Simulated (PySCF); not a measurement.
# Run report: C4H11OPSi, NMR shielding calculation

C4H11OPSi, SMILES CC[Si]1(P)COC1, computed with GIAO PBE0/pcSseg-1 NMR shielding, non-relativistic, gas phase (PySCF 2.14.0).

The geometry comes from this level: GFN2-xTB, coordinate held. Figures and captions count atoms from 1; the log counts them from 0 in places.

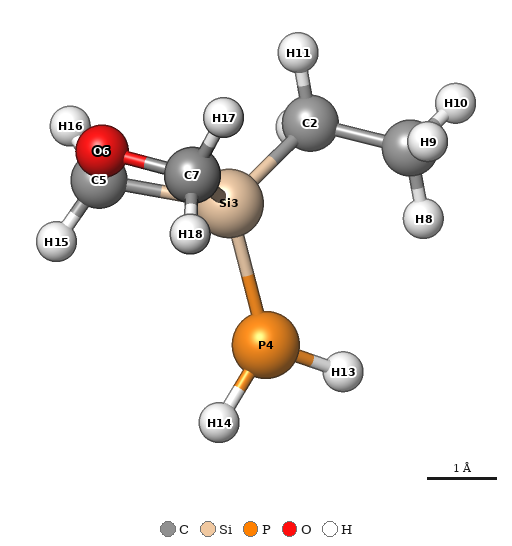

Fig. 1: The structure (ball-and-stick view, seen at a tilt; atoms are numbered from 1 in the order of the input). Bond lengths as drawn: C–C 1.52 Å, C–H 1.09 to 1.10 Å, C–O 1.43 Å, C–Si 1.90 to 1.94 Å, H–P 1.35 Å and P–Si 2.18 Å.

The input:
```
{"job": {"kind": "nmr", "xc": "PBE0", "basis": "pcSseg-1", "every": 1, "pop": false}, "charge": 0, "multiplicity": 1}
C      2.323037    -0.030350     0.713279
C      1.204570    -0.970622     0.291073
Si    -0.420286    -0.035623    -0.041634
P     -0.872638     1.236973     1.669993
C     -1.949275    -0.949090    -0.774688
O     -1.770693    -0.331232    -2.046899
C     -0.778895     0.668451    -1.810459
H      2.032189     0.525843     1.603003
H      2.546936     0.684991    -0.074161
H      3.230353    -0.587366     0.940458
H      1.505410    -1.520062    -0.601345
H      1.036374    -1.704068     1.079548
H     -0.026673     1.505890     2.685812
H     -2.006946     1.910879     1.946684
H     -2.906698    -0.656460    -0.332774
H     -1.936420    -2.034534    -0.880859
H     -0.011109     0.621116    -2.585819
H     -1.228193     1.666973    -1.829715
```

The first line tells a small driver script what to run in PySCF; the rest is the geometry in Å.

Machine: 1 CPU thread, shared host.

Run as:
```bash
OMP_NUM_THREADS=1 python <driver script> task.json out
```

What the program printed:
```
coarse grid: 15504 points
cycle   1  E = -864.3367204986  dE =  7.308e-01  |g| = 6.109e-01  |ddm| = 3.798e+00
cycle   2  E = -864.2544964801  dE =  8.222e-02  |g| = 9.014e-01  |ddm| = 1.672e+00
cycle   3  E = -864.4159239004  dE = -1.614e-01  |g| = 1.053e-01  |ddm| = 1.169e+00
cycle   4  E = -864.4178962809  dE = -1.972e-03  |g| = 3.779e-02  |ddm| = 1.059e-01
cycle   5  E = -864.4182034098  dE = -3.071e-04  |g| = 7.601e-03  |ddm| = 3.465e-02
cycle   6  E = -864.4182172319  dE = -1.382e-05  |g| = 2.720e-03  |ddm| = 1.118e-02
cycle   7  E = -864.4182189528  dE = -1.721e-06  |g| = 4.185e-04  |ddm| = 3.354e-03
final grid: 138984 points
cycle   8  E = -864.4709038515  dE = -2.682e-05  |g| = 1.215e-02  |ddm| = 2.570e-02
cycle   9  E = -864.4708749297  dE =  2.892e-05  |g| = 1.734e-02  |ddm| = 2.007e-02
cycle  10  E = -864.4709343149  dE = -5.939e-05  |g| = 1.451e-03  |ddm| = 1.207e-02
cycle  11  E = -864.4709347537  dE = -4.388e-07  |g| = 2.087e-04  |ddm| = 1.615e-03
cycle  12  E = -864.4709347626  dE = -8.909e-09  |g| = 4.816e-05  |ddm| = 3.033e-04
cycle  13  E = -864.4709347631  dE = -4.893e-10  |g| = 2.332e-05  |ddm| = 8.681e-05
```

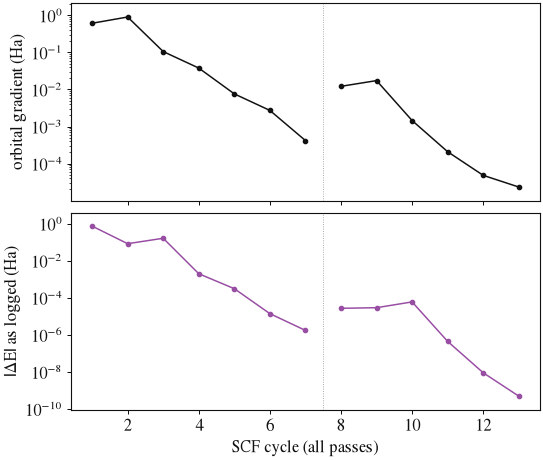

Fig. 2: Convergence of the self-consistent field: orbital gradient and size of the energy change against the SCF cycle. The dotted line marks the change from a coarse to the final integration grid. The first 7 cycles use a coarse grid, the final grid takes over at cycle 8, and the field converges after 13 cycles in all.

```
converged SCF energy = -864.4709347631

GIAO shielding tensors (ppm)
atom      isotropic    diamagn.    paramagn.     s11        s22        s33       span
  0 C      176.516     247.170     -70.654    167.734    176.339    185.475     17.742
  1 C      174.795     253.371     -78.577    171.552    174.172    178.660      7.108
  2 Si     327.208     877.935    -550.727    279.418    337.446    364.760     85.342
  3 P      608.040     971.533    -363.493    493.941    593.451    736.728    242.787
  4 C      106.687     256.088    -149.401     46.084     96.828    177.150    131.065
  5 O      326.542     394.914     -68.371    262.528    319.504    397.595    135.067
  6 C      102.816     255.628    -152.812     45.703     95.356    167.389    121.686
  7 H       31.149      30.901       0.248     24.750     32.468     36.228     11.478
  8 H       30.704      30.106       0.598     26.779     28.848     36.483      9.704
  9 H       30.325      27.835       2.490     24.991     27.487     38.498     13.507
 10 H       30.303      31.647      -1.343     25.426     28.350     37.134     11.707
 11 H       30.541      31.233      -0.692     26.943     28.165     36.516      9.572
 12 H       30.002      32.030      -2.028     22.802     27.940     39.265     16.463
 13 H       29.724      31.461      -1.738     23.150     26.884     39.137     15.987
 14 H       26.964      31.170      -4.206     22.905     27.080     30.909      8.004
 15 H       26.992      31.297      -4.305     23.146     26.171     31.660      8.514
 16 H       26.853      31.759      -4.906     22.976     26.436     31.148      8.172
 17 H       26.905      31.311      -4.407     23.011     26.761     30.942      7.931
```

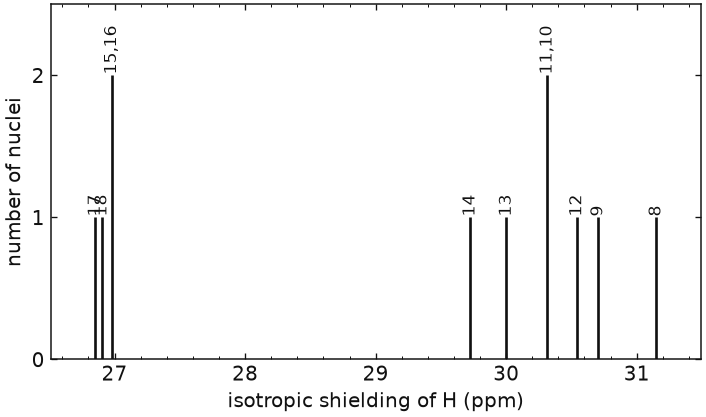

Fig. 3: Isotropic shieldings of the hydrogen nuclei in this fixed geometry, labelled by atom number; shielding grows to the right, so chemical shift grows to the left. The least shielded is H17 (26.9 ppm), the most shielded H8 (31.1 ppm).

Key numbers:

- outcome: converged
- total energy: −864.470935 hartree
- HOMO: −6.06 eV
- LUMO: −0.10 eV
- dipole moment: 2.44 D
- isotropic shielding, C: 102.8 to 176.5 ppm
- isotropic shielding, Si: 327.2 ppm
- isotropic shielding, P: 608.0 ppm
- isotropic shielding, O: 326.5 ppm
- isotropic shielding, H: 26.9 to 31.1 ppm
- wall time: 26 s
- peak memory: 0.85 GiB

Hardware used: one thread of Intel Xeon Platinum 8581C. The machine was shared with other jobs.
